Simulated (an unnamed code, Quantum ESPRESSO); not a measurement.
# Quantum ESPRESSO and the unnamed code on the carriers of LaP (invented, zincblende type)

Aim: do two plane-wave programs agree on the gap, masses and deformation potentials of LaP (invented, zincblende type)?

Calculated with Quantum ESPRESSO 7.5 and the unnamed code; DFT PBE, scalar-relativistic, plane waves, SSSP efficiency pseudopotentials, in the first sound run; inputs show where later runs differ.

## 1. The structure

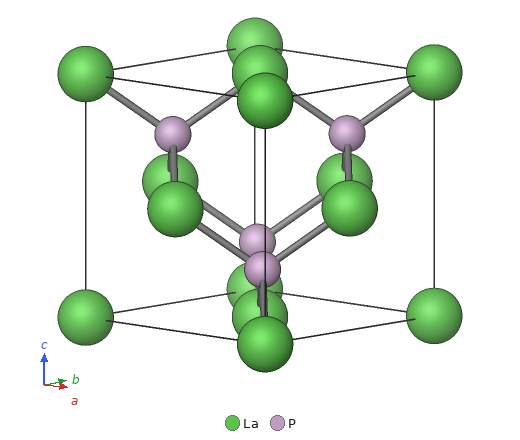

Start, viewed from a free direction; lanthanum green, phosphorus pink. This picture shows the conventional cell, with its axes. Bonds to atoms that aren't drawn are left out. Some periodic images of atoms are drawn too.

## 2. Ground state, Quantum ESPRESSO

The self-consistent density of the unstrained cell, on which its band runs build.

scf.in

```
&control
   calculation = 'scf'
   prefix = 'x'
   outdir = './tmp'
   pseudo_dir = './pseudo'
   tprnfor = .true.
   tstress = .true.
/
&system
   ibrav = 0
   nat = 2
   ntyp = 2
   ecutwfc = 45.0
   ecutrho = 360.0
   occupations = 'fixed'
   nbnd = 10
/
&electrons
   conv_thr = 1.0d-12
   mixing_beta = 0.7
   electron_maxstep = 100
/
ATOMIC_SPECIES
 La    138.9055  La.upf
 P      30.9738  P.upf
CELL_PARAMETERS angstrom
     0.000000000    3.314204307    3.314204307
     3.314204307    0.000000000    3.314204307
     3.314204307    3.314204307    0.000000000
ATOMIC_POSITIONS crystal
 La     0.000000000   0.000000000   0.000000000
 P      0.250000000   0.250000000   0.250000000
K_POINTS automatic
 6 6 6 0 0 0
```

On the command line:

```console
OMP_NUM_THREADS=1 mpirun -n 4 pw.x -nk 4 -in scf.in > scf.out
```

The log of the run:

```text
Program PWSCF v.7.5

     This program is part of the open-source Quantum ESPRESSO suite
     for quantum simulation of materials; please cite
         "P. Giannozzi et al., J. Phys.:Condens. Matter 21 395502 (2009);
         "P. Giannozzi et al., J. Phys.:Condens. Matter 29 465901 (2017);
         "P. Giannozzi et al., J. Chem. Phys. 152 154105 (2020);
     in publications or presentations arising from this work. More details at

     file La.upf: wavefunction(s)  6S 0P 5D 0D 4F 0F renormalized
     Message from routine setup:
     using ibrav=0 with symmetry is DISCOURAGED, use correct ibrav instead

     G-vector sticks info
     --------------------
     sticks:   dense  smooth     PW     G-vecs:    dense   smooth      PW
     Sum        1945     967    295                56833    19987    3287

     Using Slab Decomposition

     bravais-lattice index     =            0
     lattice parameter (alat)  =       8.8571  a.u.
     unit-cell volume          =     491.3200 (a.u.)^3
     number of atoms/cell      =            2
     number of atomic types    =            2
     number of electrons       =        16.00
     number of Kohn-Sham states=           10
     kinetic-energy cutoff     =      45.0000  Ry
     charge density cutoff     =     360.0000  Ry
     scf convergence threshold =      1.0E-12
     mixing beta               =       0.7000
     number of iterations used =            8  plain     mixing
     Exchange-correlation= PBE
                           (   1   4   3   4   0   0   0)

     celldm(1)=   8.857133  celldm(2)=   0.000000  celldm(3)=   0.000000
     celldm(4)=   0.000000  celldm(5)=   0.000000  celldm(6)=   0.000000

     crystal axes: (cart. coord. in units of alat)
               a(1) = (   0.000000   0.707107   0.707107 )
               a(2) = (   0.707107   0.000000   0.707107 )
               a(3) = (   0.707107   0.707107   0.000000 )

     reciprocal axes: (cart. coord. in units 2 pi/alat)
               b(1) = ( -0.707107  0.707107  0.707107 )
               b(2) = (  0.707107 -0.707107  0.707107 )
               b(3) = (  0.707107  0.707107 -0.707107 )

     PseudoPot. # 1 for La read from file:
     ./pseudo/La.upf
     Pseudo is Projector augmented-wave + core cor, Zval = 11.0
     Shape of augmentation charge: BESSEL
     Using radial grid of 1101 points,  8 beta functions with:
                l(1) =   0
                l(2) =   0
                l(3) =   1
                l(4) =   1
                l(5) =   2
                l(6) =   2
                l(7) =   3
                l(8) =   3
     Q(r) pseudized with 0 coefficients

     PseudoPot. # 2 for P  read from file:
     ./pseudo/P.upf
     Pseudo is Ultrasoft + core correction, Zval =  5.0
     Using radial grid of 1147 points,  6 beta functions with:
                l(1) =   0
                l(2) =   0
                l(3) =   1
                l(4) =   1
                l(5) =   2
                l(6) =   2
     Q(r) pseudized with 0 coefficients

     atomic species   valence    mass     pseudopotential
     La               11.00   138.90550     La( 1.00)
     P                 5.00    30.97380     P ( 1.00)

     24 Sym. Ops. (no inversion) found

   Cartesian axes

     site n.     atom                  positions (alat units)
         1        La     tau(   1) = (   0.0000000   0.0000000   0.0000000  )
         2        P      tau(   2) = (   0.3535534   0.3535534   0.3535534  )

     number of k points=    16
                       cart. coord. in units 2pi/alat
        k(    1) = (   0.0000000   0.0000000   0.0000000), wk =   0.0092593
        k(    2) = (   0.1178511   0.1178511  -0.1178511), wk =   0.0740741
        k(    3) = (   0.2357023   0.2357023  -0.2357023), wk =   0.0740741
        k(    4) = (  -0.3535534  -0.3535534   0.3535534), wk =   0.0370370
        k(    5) = (   0.2357023   0.0000000  -0.0000000), wk =   0.0555556
        k(    6) = (   0.3535534   0.1178511  -0.1178511), wk =   0.2222222
        k(    7) = (  -0.2357023  -0.4714045   0.4714045), wk =   0.2222222
        k(    8) = (  -0.1178511  -0.3535534   0.3535534), wk =   0.2222222
        k(    9) = (   0.0000000  -0.2357023   0.2357023), wk =   0.1111111
        k(   10) = (   0.4714045   0.0000000  -0.0000000), wk =   0.0555556
        k(   11) = (  -0.1178511  -0.5892557   0.5892557), wk =   0.2222222
        k(   12) = (  -0.0000000  -0.4714045   0.4714045), wk =   0.1111111
        k(   13) = (  -0.7071068   0.0000000   0.0000000), wk =   0.0277778
        k(   14) = (  -0.2357023  -0.4714045   0.7071068), wk =   0.2222222
        k(   15) = (  -0.1178511  -0.3535534   0.5892557), wk =   0.2222222
        k(   16) = (  -0.7071068   0.2357023   0.0000000), wk =   0.1111111

     Dense  grid:    56833 G-vectors     FFT dimensions: (  54,  54,  54)

     Smooth grid:    19987 G-vectors     FFT dimensions: (  40,  40,  40)

     Initial potential from superposition of free atoms

     starting charge      15.9913, renormalised to      16.0000

     negative rho (up, down):  3.651E-05 0.000E+00
     Starting wfcs are   36 randomized atomic wfcs
     Checking if some PAW data can be deallocated...

     per-process dynamical memory:    52.4 Mb

     Self-consistent Calculation

     iteration #  1     ecut=    45.00 Ry     beta= 0.70
     Davidson diagonalization with overlap
     ethr =  1.00E-02,  avg # of iterations =  1.6

     negative rho (up, down):  1.072E-04 0.000E+00

     total energy              =    -472.34194670 Ry
     estimated scf accuracy    <       0.23826968 Ry

     iteration #  2     ecut=    45.00 Ry     beta= 0.70
     Davidson diagonalization with overlap
     ethr =  1.49E-03,  avg # of iterations =  4.8

     negative rho (up, down):  3.279E-05 0.000E+00

     total energy              =    -472.40568167 Ry
     estimated scf accuracy    <       0.14121148 Ry

     iteration #  3     ecut=    45.00 Ry     beta= 0.70
     Davidson diagonalization with overlap
     ethr =  8.83E-04,  avg # of iterations =  2.9

     negative rho (up, down):  3.071E-05 0.000E+00

     total energy              =    -472.41993192 Ry
     estimated scf accuracy    <       0.01256756 Ry

     iteration #  4     ecut=    45.00 Ry     beta= 0.70
     Davidson diagonalization with overlap
     ethr =  7.85E-05,  avg # of iterations =  9.8

     negative rho (up, down):  6.316E-05 0.000E+00

     total energy              =    -472.42739415 Ry
     estimated scf accuracy    <       0.03607645 Ry

     iteration #  5     ecut=    45.00 Ry     beta= 0.70
     Davidson diagonalization with overlap
     ethr =  7.85E-05,  avg # of iterations =  6.4

[...]
total energy              =    -472.44027086 Ry
     estimated scf accuracy    <       0.00001412 Ry

     iteration # 12     ecut=    45.00 Ry     beta= 0.70
     Davidson diagonalization with overlap
     ethr =  8.82E-08,  avg # of iterations =  1.6

     negative rho (up, down):  6.726E-05 0.000E+00

     total energy              =    -472.44025649 Ry
     estimated scf accuracy    <       0.00002213 Ry

     iteration # 13     ecut=    45.00 Ry     beta= 0.70
     Davidson diagonalization with overlap
     ethr =  8.82E-08,  avg # of iterations =  5.8

     negative rho (up, down):  7.069E-05 0.000E+00

     total energy              =    -472.44028063 Ry
     estimated scf accuracy    <       0.00000983 Ry

     iteration # 14     ecut=    45.00 Ry     beta= 0.70
     Davidson diagonalization with overlap
     ethr =  6.14E-08,  avg # of iterations =  4.6

     negative rho (up, down):  7.417E-05 0.000E+00

     total energy              =    -472.44030462 Ry
     estimated scf accuracy    <       0.00006103 Ry

     iteration # 15     ecut=    45.00 Ry     beta= 0.70
     Davidson diagonalization with overlap
     ethr =  6.14E-08,  avg # of iterations =  4.1

     negative rho (up, down):  7.075E-05 0.000E+00

     total energy              =    -472.44029060 Ry
     estimated scf accuracy    <       0.00012909 Ry

     iteration # 16     ecut=    45.00 Ry     beta= 0.70
     Davidson diagonalization with overlap
     ethr =  6.14E-08,  avg # of iterations =  1.6

[...]
total energy              =    -472.44029344 Ry
     estimated scf accuracy    <       0.00009858 Ry

[...]
total energy              =    -472.44026764 Ry
[...]
iteration # 32     ecut=    45.00 Ry     beta= 0.70
     Davidson diagonalization with overlap
     ethr =  2.53E-12,  avg # of iterations =  1.8

[...]
total energy              =    -472.44026764 Ry
     estimated scf accuracy    <          1.3E-10 Ry

     iteration # 33     ecut=    45.00 Ry     beta= 0.70
     Davidson diagonalization with overlap
     ethr =  8.37E-13,  avg # of iterations =  6.4

[...]
total energy              =    -472.44026764 Ry
     estimated scf accuracy    <          5.2E-10 Ry

     iteration # 34     ecut=    45.00 Ry     beta= 0.70
     Davidson diagonalization with overlap
     ethr =  8.37E-13,  avg # of iterations =  2.8

     negative rho (up, down):  8.811E-05 0.000E+00

     total energy              =    -472.44026764 Ry
     estimated scf accuracy    <          1.7E-10 Ry

     iteration # 35     ecut=    45.00 Ry     beta= 0.70
     Davidson diagonalization with overlap
     ethr =  8.37E-13,  avg # of iterations =  1.0

     negative rho (up, down):  8.809E-05 0.000E+00

     total energy              =    -472.44026764 Ry
     estimated scf accuracy    <          1.4E-10 Ry

     iteration # 36     ecut=    45.00 Ry     beta= 0.70
     Davidson diagonalization with overlap
     ethr =  8.37E-13,  avg # of iterations =  1.0

     negative rho (up, down):  8.812E-05 0.000E+00

     total energy              =    -472.44026764 Ry
     estimated scf accuracy    <          1.7E-10 Ry

     iteration # 37     ecut=    45.00 Ry     beta= 0.70
     Davidson diagonalization with overlap
     ethr =  8.37E-13,  avg # of iterations =  3.4

     negative rho (up, down):  8.814E-05 0.000E+00

     total energy              =    -472.44026764 Ry
     estimated scf accuracy    <          3.5E-11 Ry

     iteration # 38     ecut=    45.00 Ry     beta= 0.70
     Davidson diagonalization with overlap
     ethr =  2.18E-13,  avg # of iterations =  4.8

     negative rho (up, down):  8.812E-05 0.000E+00

     total energy              =    -472.44026764 Ry
     estimated scf accuracy    <          4.6E-12 Ry

     iteration # 39     ecut=    45.00 Ry     beta= 0.70
     Davidson diagonalization with overlap
     ethr =  1.00E-13,  avg # of iterations =  2.9

     negative rho (up, down):  8.813E-05 0.000E+00

     End of self-consistent calculation

          k = 0.0000 0.0000 0.0000 (  2445 PWs)   bands (ev):

   -26.1759  -9.8301  -9.8301  -9.8301  -2.6973   4.4589   4.4589   4.4589
     7.4555   8.5537

          k = 0.1179 0.1179-0.1179 (  2535 PWs)   bands (ev):

   -26.1723  -9.9103  -9.8393  -9.8393  -2.5443   4.3132   4.5709   4.5709
     7.8658   8.3859

          k = 0.2357 0.2357-0.2357 (  2497 PWs)   bands (ev):

   -26.1649 -10.0624  -9.8577  -9.8577  -2.2660   4.3729   4.7691   4.7691
     8.1646   8.3257

          k =-0.3536-0.3536 0.3536 (  2512 PWs)   bands (ev):

   -26.1612 -10.1348  -9.8668  -9.8668  -2.1428   4.5931   4.8492   4.8492
     8.1693   8.3942

          k = 0.2357 0.0000-0.0000 (  2541 PWs)   bands (ev):

   -26.1710  -9.9152  -9.8531  -9.8531  -2.4926   4.1372   4.6923   4.6923
     7.8836   8.0723

          k = 0.3536 0.1179-0.1179 (  2514 PWs)   bands (ev):

   -26.1649 -10.0285  -9.8770  -9.8737  -2.2554   4.1019   4.8900   4.9334
     7.7408   8.2800

          k =-0.2357-0.4714 0.4714 (  2496 PWs)   bands (ev):

   -26.1600 -10.1137  -9.9072  -9.8805  -2.0840   4.4482   4.9134   5.0347
     7.8489   8.3232

          k =-0.1179-0.3536 0.3536 (  2497 PWs)   bands (ev):

   -26.1612 -10.0906  -9.9140  -9.8669  -2.1254   4.5310   4.7749   4.9266
     8.0248   8.2069

          k = 0.0000-0.2357 0.2357 (  2511 PWs)   bands (ev):

   -26.1674  -9.9899  -9.8808  -9.8463  -2.3494   4.2498   4.6990   4.7591
     8.1154   8.1244

          k = 0.4714 0.0000-0.0000 (  2494 PWs)   bands (ev):

   -26.1612 -10.0734  -9.8987  -9.8987  -2.1167   3.8427   5.2767   5.2767
     7.2822   8.3722

          k =-0.1179-0.5893 0.5893 (  2500 PWs)   bands (ev):

   -26.1575 -10.1174  -9.9368  -9.9078  -1.9870   3.9973   5.3929   5.4450
     7.3364   8.3107

          k =-0.0000-0.4714 0.4714 (  2512 PWs)   bands (ev):

   -26.1575 -10.0983  -9.9737  -9.8920  -1.9853   4.4182   5.0601   5.2595
     7.3465   8.3129

          k =-0.7071 0.0000 0.0000 (  2498 PWs)   bands (ev):

   -26.1563 -10.1472  -9.9213  -9.9213  -1.9489   3.7922   5.6758   5.6758
     7.3073   8.2850

          k =-0.2357-0.4714 0.7071 (  2492 PWs)   bands (ev):

   -26.1600 -10.0822  -9.9327  -9.8879  -2.0729   4.2189   4.9312   5.2583
     7.6365   8.2327

          k =-0.1179-0.3536 0.5893 (  2494 PWs)   bands (ev):

   -26.1575 -10.1027  -9.9600  -9.9013  -1.9852   4.6167   4.6708   5.4472
     7.3996   8.2705

          k =-0.7071 0.2357 0.0000 (  2520 PWs)   bands (ev):

   -26.1563 -10.1164  -9.9544  -9.9226  -1.9407   4.1893   5.1325   5.6813
     7.2296   8.2508

     highest occupied, lowest unoccupied level (ev):     5.6813    7.2296

!    total energy              =    -472.44026764 Ry
     estimated scf accuracy    <          7.2E-13 Ry

     The total energy is the sum of the following terms:
     one-electron contribution =     -14.42922045 Ry
     hartree contribution      =      13.58141532 Ry
     xc contribution           =     -17.50352048 Ry
     ewald contribution        =     -60.48301642 Ry
     one-center paw contrib.   =    -393.60592562 Ry

     convergence has been achieved in  39 iterations

     negative rho (up, down):  8.813E-05 0.000E+00

     Forces acting on atoms (cartesian axes, Ry/au):

     atom    1 type  1   force =    -0.00000000   -0.00000000   -0.00000000
     atom    2 type  2   force =    -0.00000000   -0.00000000    0.00000000

     Total force =     0.000000     Total SCF correction =     0.000000

     Computing stress (Cartesian axis) and pressure

     negative rho (up, down):  8.813E-05 0.000E+00
          total   stress  (Ry/bohr**3)                   (kbar)     P=       -0.05
  -0.00000033  -0.00000000   0.00000000           -0.05       -0.00        0.00
  -0.00000000  -0.00000033   0.00000000           -0.00       -0.05        0.00
   0.00000000   0.00000000  -0.00000033            0.00        0.00       -0.05

     Writing all to output data dir ./tmp/x.save/ :
     XML data file, charge density, pseudopotentials, collected wavefunctions

   JOB DONE.
```

Run time: 41 s. Hardware: 4 MPI ranks of AMD EPYC 9R14 (Zen 4), shared host; peak memory 0.21 GiB; 2.7 min of CPU time.

Numbers from this step:

```
free energy                  : -6427.8773 eV
energy per atom              : -3213.9387 eV
volume per atom              : 36.40 Å³
pressure                     : -0.005 GPa
gap on the ground-state mesh : 1.548 eV
```

At this level the gap is 1.55 eV on the k-mesh of the self-consistent run, which can miss the band edges.

[end of part 1 of 5]

[Launcher and loader lines and one remark on files are left out of these logs.]

[Logs are printed without paths, hosts, clocks, repeated set-up lines and the standing remarks that a program may print on its own settings, such as how far it seeks lower states.]

[Hosts, paths, dates, database ids (printed as entryN), source tags and the programs' standing remarks are cut or masked in the printed files.]
